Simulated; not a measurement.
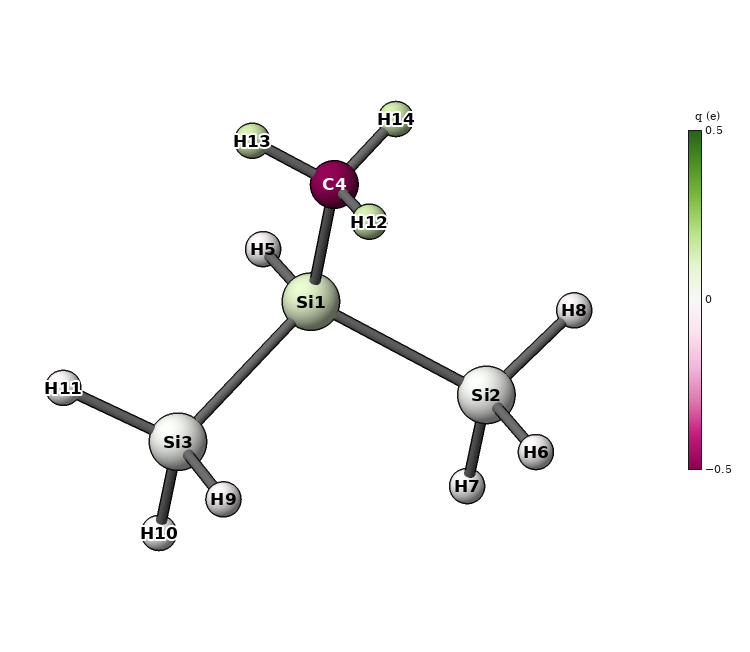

Atoms are coloured by their Mulliken charges. The computed structure is the end point of a PBE0-D4/def2-TZVP optimisation. Properties computed with RKS PBE0-D4/def2-TZVP.

List the Mulliken charges.

| atom | value (e) |
| --- | --- |
| Si1 | 0.11 |
| Si2 | 0.01 |
| Si3 | 0.01 |
| C4 | −0.49 |
| H5 | −0.01 |
| H6 | −0.01 |
| H7 | −0.01 |
| H8 | −0.01 |
| H9 | −0.01 |
| H10 | −0.01 |
| H11 | −0.01 |
| H12 | 0.15 |
| H13 | 0.15 |
| H14 | 0.15 |

Mulliken values depend strongly on the basis set and can even reverse the polarity of a bond.

Run time: the PBE0-D4/def2-TZVP relaxation behind this (14 atoms in its input) took 18 s of wall time on one NVIDIA H100 GPU, with 4 threads of AMD EPYC 7R13. The host and GPU were shared with other jobs. The program was a development build.
